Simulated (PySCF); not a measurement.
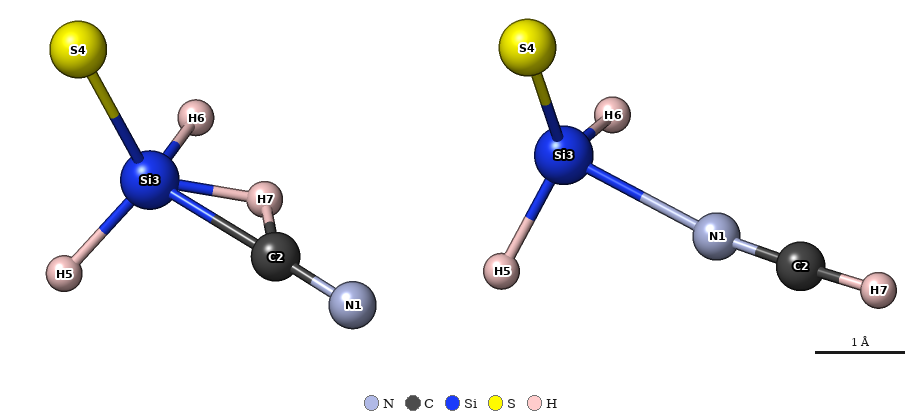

Two geometries of CH3NSSi, drawn at one scale. One is the start of a relaxation, the other its converged end. Style: ball-and-stick. Shown from a free direction.

The calculation used PySCF 2.14.0, RKS PBE-D4/def2-SVP, density fitting. 

Q: Which one is relaxed?

A: The right one is the relaxed one. The energy falls by 104.7 kcal/mol in 72 geometry steps. H7 moves most after the best rigid fit: 2.52 Å. By element the largest moves are H 2.52 Å, N 1.67 Å, C 0.75 Å, Si 0.62 Å, S 0.13 Å. Among the contacts that change: Si3–H7 1.317 → 4.218 Å, C2–Si3 1.851 → 3.153 Å, N1–Si3 3.003 → 2.021 Å, Si3–S4 2.119 → 1.991 Å. New bonds form, among them: N1–Si3 (3.00 → 2.02 Å). Bonds break, among them: C2–Si3 (1.85 → 3.15 Å), Si3–H7 (1.32 → 4.22 Å). Among the angles between lasting bonds that change: N1–C2–H7 137.0° → 176.8°, S4–Si3–H6 106.9° → 124.2°, S4–Si3–H5 113.1° → 124.2°. The run took 12 min on 2 threads of Oxide Virtual Turin-like (shared host).
